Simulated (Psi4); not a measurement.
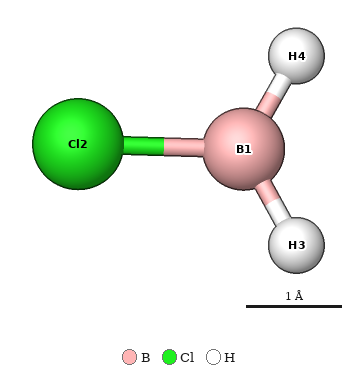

Figure 1. The structure as given in the input (ball-and-stick view, seen at an oblique angle; atoms are numbered from 1 in the order of the input).

BH$_{2}$Cl: frequency calculation (part 1 of 2)

- system: BH$_{2}$Cl
- method: HF/cc-pVQZ, RHF (Psi4 1.11)

The run did not end well. The geometry was optimised with hf/cc-pVQZ.

**Input (calc.py)**
```python
import psi4

psi4.set_memory(1600000000)
psi4.set_num_threads(1)
psi4.set_output_file('output.dat', False)

m = psi4.geometry("""
0 1
B     -0.24253123     0.04714678    -0.15404858
Cl     2.58749049    -0.74924806     1.36715638
H     -2.09978430    -1.03862938     0.43344270
H     -0.19200751     1.64134619    -1.71270603
units bohr
symmetry c1
""")

psi4.set_options(dict(reference='rhf', puream=True, scf_type='df', rotational_symmetry_number=2))

result = psi4.frequency('scf/cc-pVQZ', molecule=m)
print(f'total energy {result:.8f} hartree = {result * 27.211386:.5f} eV')
```

Machine: 1 thread of Intel Xeon (Granite Rapids), 12 GiB of memory available, shared host.

Command:
```bash
python calc.py
```

**The program's output**
```
Psi4 1.11 release

gradient() will perform analytic gradient computation.

   => Loading Basis Set <=

    Name: CC-PVQZ
    Role: ORBITAL
    Keyword: BASIS

         ---------------------------------------------------------
                                   SCF
                              RHF Reference
                        1 Threads,   1525 MiB Core
         ---------------------------------------------------------

  ==> Geometry <==

    Molecular point group: c1
    Full point group: C1

    Geometry (in Bohr), charge = 0, multiplicity = 1:

       Center              X                  Y                   Z               Mass
    ------------   -----------------  -----------------  -----------------  -----------------
         B           -2.024047463220     0.569586228659    -1.087974233113    11.009305360000
         CL           0.805974256780    -0.226808611341     0.433230726887    34.968852682000
         H           -3.881300533220    -0.516189931341    -0.500482953113     1.007825032230
         H           -1.973523743220     2.163785638659    -2.646631683113     1.007825032230

  Running in c1 symmetry.

  Rotational constants: A =      7.74344  B =      0.51711  C =      0.48474 [cm^-1]
  Rotational constants: A = 232142.56726  B =  15502.51589  C =  14532.06255 [MHz]
  Nuclear repulsion =   37.517875158724749

  Charge       = 0
  Multiplicity = 1
  Electrons    = 24
  Nalpha       = 12
  Nbeta        = 12

  ==> Algorithm <==

  SCF Algorithm Type is DF.
  DIIS enabled.
  MOM disabled.
  Fractional occupation disabled.
  Guess Type is SAD.
  Energy threshold   = 1.00e-08
  Density threshold  = 1.00e-08
  Integral threshold = 1.00e-12

  ==> Primary Basis <==

  Basis Set: CC-PVQZ
    Blend: CC-PVQZ
    Number of shells: 52
    Number of basis functions: 174
    Number of Cartesian functions: 214
    Spherical Harmonics?: true
    Max angular momentum: 4

   => Loading Basis Set <=

    Name: (CC-PVQZ AUX)
    Role: JKFIT
    Keyword: DF_BASIS_SCF

  ==> Integral Setup <==

  DFHelper Memory: AOs need 0.089 GiB; user supplied 1.118 GiB.
  SCF_SUBTYPE=INCORE selected. In-core MEM_DF algorithm will be used.
  Using in-core AOs.

  ==> MemDFJK: Density-Fitted J/K Matrices <==

    J tasked:                   Yes
    K tasked:                   Yes
    wK tasked:                   No
    Memory [MiB]:              1144
    Algorithm:                 Core
    Schwarz Cutoff:           1E-12
    Mask sparsity (%):       0.1057
    Fitting Condition:        1E-10

   => Auxiliary Basis Set <=

  Basis Set: (CC-PVQZ AUX)
    Blend: CC-PVQZ-JKFIT
    Number of shells: 94
    Number of basis functions: 356
    Number of Cartesian functions: 465
    Spherical Harmonics?: true
    Max angular momentum: 5

  Minimum eigenvalue in the overlap matrix is 2.1142475687E-04.
  Reciprocal condition number of the overlap matrix is 3.2673926459E-05.
    Using symmetric orthogonalization.

  ==> Pre-Iterations <==

  SCF Guess: Superposition of Atomic Densities via on-the-fly atomic UHF (no occupation information).

   -------------------------
    Irrep   Nso     Nmo
   -------------------------
     A        174     174
   -------------------------
    Total     174     174
   -------------------------

  ==> Iterations <==

                           Total Energy        Delta E     RMS |[F,P]|

   @DF-RHF iter SAD:  -484.83078496768161   -4.84831e+02   0.00000e+00
   @DF-RHF iter   1:  -485.39051239319059   -5.59727e-01   7.96919e-04 DIIS/ADIIS
   @DF-RHF iter   2:  -485.40203365603037   -1.15213e-02   2.04717e-04 DIIS/ADIIS
   @DF-RHF iter   3:  -485.40325779121952   -1.22414e-03   7.47688e-05 DIIS
   @DF-RHF iter   4:  -485.40351029438852   -2.52503e-04   1.98046e-05 DIIS
   @DF-RHF iter   5:  -485.40353298582545   -2.26914e-05   7.46142e-06 DIIS
   @DF-RHF iter   6:  -485.40353569537979   -2.70955e-06   2.17646e-06 DIIS
   @DF-RHF iter   7:  -485.40353591962003   -2.24240e-07   5.43949e-07 DIIS
   @DF-RHF iter   8:  -485.40353593305673   -1.34367e-08   9.87553e-08 DIIS
   @DF-RHF iter   9:  -485.40353593348323   -4.26496e-10   1.91359e-08 DIIS
   @DF-RHF iter  10:  -485.40353593350471   -2.14868e-11   3.42160e-09 DIIS
  Energy and wave function converged.

  ==> Post-Iterations <==

    Orbital Energies [Eh]
    ---------------------

    Doubly Occupied:

       1A   -104.837792     2A    -10.565192     3A     -8.031972
       4A     -8.031128     5A     -8.030678     6A     -7.665334
       7A     -1.114253     8A     -0.709349     9A     -0.566928
      10A     -0.542211    11A     -0.485854    12A     -0.441214

    Virtual:

      13A      0.060198    14A      0.138350    15A      0.175662
      16A      0.175972    17A      0.200519    18A      0.237793
      19A      0.251882    20A      0.267859    21A      0.324043
      22A      0.341990    23A      0.347650    24A      0.384653
      25A      0.408104    26A      0.441929    27A      0.512937
      28A      0.516889    29A      0.565632    30A      0.597897
      31A      0.627922    32A      0.648537    33A      0.725775
      34A      0.738885    35A      0.740809    36A      0.794866
      37A      0.820418    38A      0.852794    39A      0.903824
      40A      0.915980    41A      0.990140    42A      0.995283
      43A      1.089947    44A      1.147231    45A      1.235913
      46A      1.238634    47A      1.275544    48A      1.278089
      49A      1.327916    50A      1.336122    51A      1.374071
      52A      1.398237    53A      1.481628    54A      1.489809
      55A      1.510874    56A      1.560947    57A      1.602668
      58A      1.621839    59A      1.627778    60A      1.650784
      61A      1.676280    62A      1.738755    63A      1.787221
      64A      1.790416    65A      1.794005    66A      1.827817
      67A      1.852581    68A      1.867538    69A      1.977744
      70A      2.085625    71A      2.143709    72A      2.294463
      73A      2.324331    74A      2.377314    75A      2.457669
      76A      2.470924    77A      2.571124    78A      2.623491
      79A      2.734312    80A      2.752445    81A      2.763066
      82A      2.800558    83A      2.800848    84A      2.897810
      85A      2.939739    86A      2.976296    87A      3.069484
      88A      3.173365    89A      3.281149    90A      3.366581
      91A      3.464199    92A      3.480782    93A      3.554376
      94A      3.588149    95A      3.641366    96A      3.653157
      97A      3.678849    98A      3.761720    99A      3.842213
     100A      3.850032   101A      3.910130   102A      3.925023
     103A      3.937822   104A      3.939805   105A      4.008048
     106A      4.030352   107A      4.080034   108A      4.114152
     109A      4.116514   110A      4.132501   111A      4.165098
     112A      4.186380   113A      4.200328   114A      4.257193
     115A      4.328587   116A      4.341461   117A      4.343822
     118A      4.367364   119A      4.403963   120A      4.438524
     121A      4.489395   122A      4.733229   123A      4.735715
     124A      4.760679   125A      4.782030   126A      4.797334
     127A      4.859376   128A      4.920583   129A      4.923187
     130A      5.027531   131A      5.143195   132A      5.301922
     133A      5.401613   134A      5.454098   135A      5.661547
     136A      6.011143   137A      6.091436   138A      6.254647
     139A      6.275733   140A      6.290362   141A      6.334797
     142A      6.416775   143A      6.454307   144A      6.890633
     145A      7.091657   146A      7.157717   147A      7.339615
     148A      7.468002   149A      7.530767   150A      7.555023
     151A      7.642175   152A      7.761991   153A      7.861028
     154A      7.942582   155A      8.154212   156A      8.208654
     157A      8.429066   158A      8.582456   159A      8.622854
     160A      8.710367   161A      8.829326   162A      8.955212
     163A      9.110867   164A      9.135182   165A      9.222649
     166A      9.358224   167A      9.383589   168A      9.506772
     169A      9.747840   170A     10.002296   171A     10.093487
     172A     11.315681   173A     18.133720   174A     24.134720

    Final Occupation by Irrep:
              A
    DOCC [    12 ]
    NA   [    12 ]
    NB   [    12 ]

  @DF-RHF Final Energy:  -485.40353593350471

   => Energetics <=

    Nuclear Repulsion Energy =             37.5178751587247490
    One-Electron Energy =                -743.7990131857782217
    Two-Electron Energy =                 220.8776020935487168
    Total Energy =                       -485.4035359335047133

Computation Completed

Properties will be evaluated at   0.000000,   0.000000,   0.000000 [a0]

Properties computed using the SCF density matrix

 Multipole Moments:

 ------------------------------------------------------------------------------------
     Multipole            Electronic (a.u.)      Nuclear  (a.u.)        Total (a.u.)
 ------------------------------------------------------------------------------------

 L = 1.  Multiply by 2.5417464519 to convert [e a0] to [Debye]
 Dipole X            :          1.9319637           -2.2734992           -0.3415355
 Dipole Y            :         -0.5436680            0.6397805            0.0961124
 Dipole Z            :          1.0384804           -1.2220634           -0.1835830
 Magnitude           :                                                    0.3994832

 ------------------------------------------------------------------------------------

	total time  =          1 seconds =       0.02 minutes

         ------------------------------------------------------------
                                   SCF GRAD
         ------------------------------------------------------------

  ==> Geometry <==

    Molecular point group: c1
    Full point group: C1

    Geometry (in Bohr), charge = 0, multiplicity = 1:

       Center              X                  Y                   Z               Mass
    ------------   -----------------  -----------------  -----------------  -----------------
         B           -2.024047463220     0.569586228659    -1.087974233113    11.009305360000
         CL           0.805974256780    -0.226808611341     0.433230726887    34.968852682000
         H           -3.881300533220    -0.516189931341    -0.500482953113     1.007825032230
         H           -1.973523743220     2.163785638659    -2.646631683113     1.007825032230

  Nuclear repulsion =   37.517875158724749

  ==> Basis Set <==

  Basis Set: CC-PVQZ
    Blend: CC-PVQZ
    Number of shells: 52
    Number of basis functions: 174
    Number of Cartesian functions: 214
    Spherical Harmonics?: true
    Max angular momentum: 4

  ==> DFJKGrad: Density-Fitted SCF Gradients <==

    Gradient:                    1
    J tasked:                  Yes
    K tasked:                  Yes
    wK tasked:                  No
    Integrals threads:           1
    Memory [MiB]:             1144
    Schwarz Cutoff:          1E-12
    Fitting Condition:       1E-10

   => Auxiliary Basis Set <=
```

Time and hardware: the Psi4 run behind this (4 atoms in its input) lasted 4.5 s of wall time on one thread of Intel Xeon 6975P-C (Granite Rapids). The machine was shared with other jobs, which can slow a run.
